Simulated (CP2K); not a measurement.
# TASK/DZVP-MOLOPT-SR-GTH (core potential, ngrids 4) run of CHBF2O (SMILES FB1OC1F)

Aim: the energy difference between two shapes of CHBF2O at TASK/DZVP-MOLOPT-SR-GTH (core potential, ngrids 4), from 2 runs. 

The calculation is run with CP2K 2026.2.

2 further runs of the same task are left out: 2 set aside as unsound or not needed.

## 1. The system as given

CHBF2O: 6 atoms, total charge 0, spin state singlet. SMILES: `FB1OC1F`. Geometry: relaxed at GFN2-xTB.

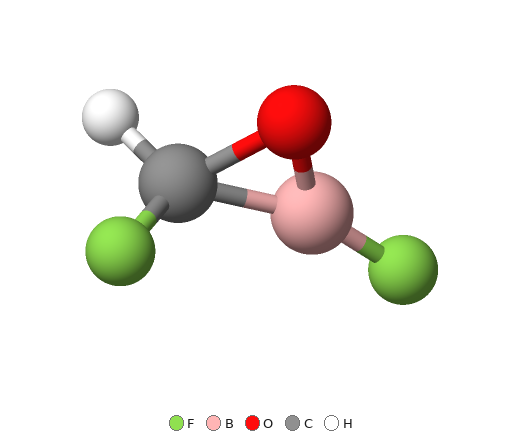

The structure, seen from a chosen angle (fluorine green, boron pink, oxygen red, carbon grey, hydrogen white).

## 2. Energy and forces at TASK/DZVP-MOLOPT-SR-GTH (core potential, ngrids 4)

Contents of job.inp:

```
&GLOBAL
   PROJECT job
   RUN_TYPE ENERGY_FORCE
   PRINT_LEVEL MEDIUM
&END GLOBAL

&FORCE_EVAL
   METHOD Quickstep
   &DFT
      BASIS_SET_FILE_NAME BASIS_MOLOPT
      POTENTIAL_FILE_NAME POTENTIAL_UZH
      CHARGE 0
      MULTIPLICITY 1
      &QS
         METHOD GAPW_XC
         EPS_DEFAULT 1.0E-10
      &END QS
      # real-space grids
      &MGRID
         CUTOFF 250
         REL_CUTOFF 50
         NGRIDS 4
      &END MGRID
      &POISSON
         PERIODIC NONE
         POISSON_SOLVER WAVELET
      &END POISSON
      &SCF
         SCF_GUESS ATOMIC
         EPS_SCF 5.0E-07
         MAX_SCF 150
         ADDED_MOS 3
         &DIAGONALIZATION
            ALGORITHM STANDARD
         &END DIAGONALIZATION
         &MIXING
            METHOD PULAY_MIXING
            ALPHA 0.4
            NBUFFER 8
         &END MIXING
      &END SCF
      # exchange and correlation
      &XC
         &XC_FUNCTIONAL
            &MGGA_X_TASK
            &END MGGA_X_TASK
            &LDA_C_PW
            &END LDA_C_PW
         &END XC_FUNCTIONAL
      &END XC
      # extra output
      &PRINT
         &MOMENTS
            PERIODIC F
            REFERENCE COM
            MAX_MOMENT 1
         &END MOMENTS
         &MO ON
            ENERGIES T
            OCCUPATION_NUMBERS T
            NDIGITS 6
            &EACH
               QS_SCF 0
            &END EACH
            ADD_LAST NUMERIC
         &END MO
         &HIRSHFELD OFF
         &END HIRSHFELD
      &END PRINT
   &END DFT
   # atoms, cell and kinds
   &SUBSYS
      &CELL
         ABC [angstrom] 10.3 10.3 10.3
         PERIODIC NONE
      &END CELL
      &COORD
         F     -0.251740    -2.159430    -0.003970
         B     -0.247090    -0.860480     0.041850
         O     -1.086790     0.161350     0.116510
         C      0.319320     0.538950     0.052400
         F      0.624330     1.181590    -1.104500
         H      0.641970     1.138030     0.897710
      &END COORD
      &TOPOLOGY
         &CENTER_COORDINATES
         &END CENTER_COORDINATES
      &END TOPOLOGY
      &KIND F
         BASIS_SET DZVP-MOLOPT-SR-GTH-q7
         POTENTIAL GTH-SCAN-q7
      &END KIND
      &KIND B
         BASIS_SET DZVP-MOLOPT-SR-GTH-q3
         POTENTIAL GTH-SCAN-q3
      &END KIND
      &KIND O
         BASIS_SET DZVP-MOLOPT-SR-GTH-q6
         POTENTIAL GTH-SCAN-q6
      &END KIND
      &KIND C
         BASIS_SET DZVP-MOLOPT-SR-GTH-q4
         POTENTIAL GTH-SCAN-q4
      &END KIND
      &KIND H
         BASIS_SET DZVP-MOLOPT-SR-GTH-q1
         POTENTIAL GTH-SCAN-q1
      &END KIND
   &END SUBSYS
   &PRINT
      &FORCES ON
      &END FORCES
   &END PRINT
&END FORCE_EVAL
```

Started as:

```sh
$ OMP_NUM_THREADS=1 cp2k.psmp -i job.inp > job.out 2>&1
```

Standard output:

```text
CP2K| version string:                                       CP2K version 2026.2
[...]
 GLOBAL| Method name                                                        CP2K
[...]
 GLOBAL| Run type                                                   ENERGY_FORCE
[...]
 DFT| Spin restricted Kohn-Sham (RKS) calculation                            RKS
 DFT| Multiplicity                                                             1
[...]
 DFT| Charge                                                                   0
[...]
 FUNCTIONAL| LDA_C_PW:
[...]
 FUNCTIONAL| MGGA_X_TASK:
[...]
 QS| Method:                                                             GAPW_XC
[...]
 QS| Density cutoff [a.u.]:                                                125.0
[...]
 QS| Relative density cutoff [a.u.]:                                        25.0
[...]
                             - Atoms:                                          6
[...]
                             - Spherical basis functions:                     70
[...]
 Number of electrons:                                                         28
[...]
     1 NoMix/Diag. 0.40E+00    3.2     1.20410585       -73.6688155335 -7.37E+01
[...]
    86 Pulay/Diag. 0.40E+00    3.2     0.00000018       -73.7621371406 -3.34E-06
  *** SCF run converged in    86 steps ***
[...]
  Overlap energy of the core charge distribution:               0.00000260378659
  Self energy of the core charge distribution:               -192.81779239802196
  Core Hamiltonian energy:                                     53.86489127542695
  Hartree energy:                                              81.25061910092720
  Exchange-correlation energy:                                -14.48372729035850
[...]
                     Mulliken Population Analysis
 #  Atom  Element  Kind  Atomic population                           Net charge
       1     F        1          7.216336                             -0.216336
       2     B        2          2.559630                              0.440370
       3     O        3          6.223348                             -0.223348
       4     C        4          3.941810                              0.058190
       5     F        1          7.150137                             -0.150137
       6     H        5          0.908740                              0.091260
 # Total charge                             28.000000                  0.000000
[...]
  Dipole moment [Debye]
    X=  0.7751368E+00 Y= -0.4987441E+00 Z=  0.1056254E+01  Total=      1.4018755
 ENERGY| Total FORCE_EVAL ( QS ) energy [hartree]            -73.762128582713686
 FORCES| Atomic forces [hartree/bohr]
 FORCES|   Atom     x               y               z               |f|
 FORCES|      1 -2.80623513E-02 -6.95954177E-02 -8.06246885E-03   7.54719891E-02
 FORCES|      2  1.99884305E-02  1.91702608E-02  2.57294394E-03   2.78146777E-02
 FORCES|      3 -3.68154786E-02 -4.80973323E-04  5.27160586E-03   3.71940940E-02
 FORCES|      4  1.89258948E-02 -1.56012681E-02  2.00927262E-02   3.17065720E-02
 FORCES|      5  4.12918525E-02  5.66934330E-02 -4.01291986E-02   8.08054145E-02
 FORCES|      6 -8.58215553E-04 -2.24751084E-04  2.98718524E-03   3.11613906E-03
 FORCES| Sum     1.44701324E-02 -1.00387164E-02 -1.72672061E-02
 FORCES| Total atomic force                                       2.46640825E-02
[...]
```

It took 4.3 min on 1 thread of AMD EPYC (Zen 3), shared host; peak memory 0.85 GiB.

## 3. The distorted shape at the same level

Contents of molecule.inp:

```
&GLOBAL
 PROJECT molecule
 RUN_TYPE ENERGY_FORCE
 PRINT_LEVEL MEDIUM
&END GLOBAL

&FORCE_EVAL
 METHOD QS
 &DFT
  BASIS_SET_FILE_NAME BASIS_MOLOPT
  POTENTIAL_FILE_NAME POTENTIAL_UZH
  CHARGE 0
  MULTIPLICITY 1
  &QS
   METHOD GAPW_XC
   EPS_DEFAULT 1.0E-10
  &END QS
  &MGRID
   CUTOFF 250
   REL_CUTOFF 50
   NGRIDS 4
  &END MGRID
  &POISSON
   PERIODIC NONE
   POISSON_SOLVER WAVELET
  &END POISSON
  &SCF
   SCF_GUESS ATOMIC
   EPS_SCF 5.0E-07
   MAX_SCF 150
   ADDED_MOS 3
   &DIAGONALIZATION
    ALGORITHM STANDARD
   &END DIAGONALIZATION
   &MIXING
    METHOD PULAY_MIXING
    ALPHA 0.4
    NBUFFER 8
   &END MIXING
  &END SCF
  &XC
   &XC_FUNCTIONAL
    &MGGA_X_TASK
    &END MGGA_X_TASK
    &LDA_C_PW
    &END LDA_C_PW
   &END XC_FUNCTIONAL
  &END XC
  &PRINT
   &MOMENTS
    PERIODIC F
    REFERENCE COM
    MAX_MOMENT 1
   &END MOMENTS
   &MO ON
    ENERGIES T
    OCCUPATION_NUMBERS T
    NDIGITS 6
    &EACH
     QS_SCF 0
    &END EACH
    ADD_LAST NUMERIC
   &END MO
   &HIRSHFELD OFF
   &END HIRSHFELD
  &END PRINT
 &END DFT
 &SUBSYS
  &CELL
   ABC [angstrom] 10.3 10.3 10.3
   PERIODIC NONE
  &END CELL
  &COORD
   F     -0.251740    -2.159430    -0.003970
   B     -0.079169    -1.064823     0.026920
   O     -1.086790     0.161350     0.116510
   C      0.319320     0.538950     0.052400
   F      0.624330     1.181590    -1.104500
   H      0.641970     1.138030     0.897710
  &END COORD
  &TOPOLOGY
   &CENTER_COORDINATES
   &END CENTER_COORDINATES
  &END TOPOLOGY
  &KIND F
   BASIS_SET DZVP-MOLOPT-SR-GTH-q7
   POTENTIAL GTH-SCAN-q7
  &END KIND
  &KIND B
   BASIS_SET DZVP-MOLOPT-SR-GTH-q3
   POTENTIAL GTH-SCAN-q3
  &END KIND
  &KIND O
   BASIS_SET DZVP-MOLOPT-SR-GTH-q6
   POTENTIAL GTH-SCAN-q6
  &END KIND
  &KIND C
   BASIS_SET DZVP-MOLOPT-SR-GTH-q4
   POTENTIAL GTH-SCAN-q4
  &END KIND
  &KIND H
   BASIS_SET DZVP-MOLOPT-SR-GTH-q1
   POTENTIAL GTH-SCAN-q1
  &END KIND
 &END SUBSYS
 &PRINT
  &FORCES ON
  &END FORCES
 &END PRINT
&END FORCE_EVAL
```

Started as:

```sh
$ OMP_NUM_THREADS=1 cp2k.psmp -i molecule.inp -o molecule.out
```

Standard output, shortened:

```text
CP2K| version string:                                       CP2K version 2026.2
[...]
 GLOBAL| Method name                                                        CP2K
[...]
 GLOBAL| Run type                                                   ENERGY_FORCE
[...]
 DFT| Spin restricted Kohn-Sham (RKS) calculation                            RKS
 DFT| Multiplicity                                                             1
[...]
 DFT| Charge                                                                   0
[...]
 FUNCTIONAL| LDA_C_PW:
[...]
 FUNCTIONAL| MGGA_X_TASK:
[...]
 QS| Method:                                                             GAPW_XC
[...]
 QS| Density cutoff [a.u.]:                                                125.0
[...]
 QS| Relative density cutoff [a.u.]:                                        25.0
[...]
                             - Atoms:                                          6
[...]
                             - Spherical basis functions:                     70
[...]
 Number of electrons:                                                         28
[...]
     1 NoMix/Diag. 0.40E+00    3.5     1.05553086       -73.5545056173 -7.36E+01
[...]
    87 Pulay/Diag. 0.40E+00    3.4     0.00000044       -73.6760355293  1.94E-06
  *** SCF run converged in    87 steps ***
[...]
  Overlap energy of the core charge distribution:               0.00006086741707
  Self energy of the core charge distribution:               -192.81779239802196
  Core Hamiltonian energy:                                     53.87743298250263
  Hartree energy:                                              81.30625067302570
  Exchange-correlation energy:                                -14.44721512354990
[...]
                     Mulliken Population Analysis
 #  Atom  Element  Kind  Atomic population                           Net charge
       1     F        1          6.933595                              0.066405
       2     B        2          2.632061                              0.367939
       3     O        3          6.423960                             -0.423960
       4     C        4          3.955233                              0.044767
       5     F        1          7.146140                             -0.146140
[...]
  Dipole moment [Debye]
    X=  0.1474267E+01 Y= -0.2425848E+01 Z=  0.9280926E+00  Total=      2.9865630
 ENERGY| Total FORCE_EVAL ( QS ) energy [hartree]            -73.676048000491249
[...]
```

Run time: 4.8 min. Hardware: 1 thread of AMD EPYC (Zen 3), shared host; peak memory 0.86 GiB.

## 4. Results

Level: TASK/DZVP-MOLOPT-SR-GTH (core potential, ngrids 4).

```
                                 quantity         value
                first shape: total energy  -73.76213 Eh
               first shape: dipole moment        1.40 D
                 first shape: HOMO energy      -7.25 eV
                 first shape: LUMO energy       0.20 eV
               first shape: HOMO–LUMO gap       7.45 eV
            distorted shape: total energy  -73.67605 Eh
           distorted shape: dipole moment        2.99 D
             distorted shape: HOMO energy      -6.39 eV
             distorted shape: LUMO energy       0.15 eV
           distorted shape: HOMO–LUMO gap       6.55 eV
distorted shape: largest force on an atom   23.747 eV/Å
   energy change with the atoms displaced      2.342 eV
```

In words: With the atoms displaced the energy rises by 2.34 eV (226 kJ/mol). The first shape isn't relaxed at this level, so the change isn't measured from a minimum.
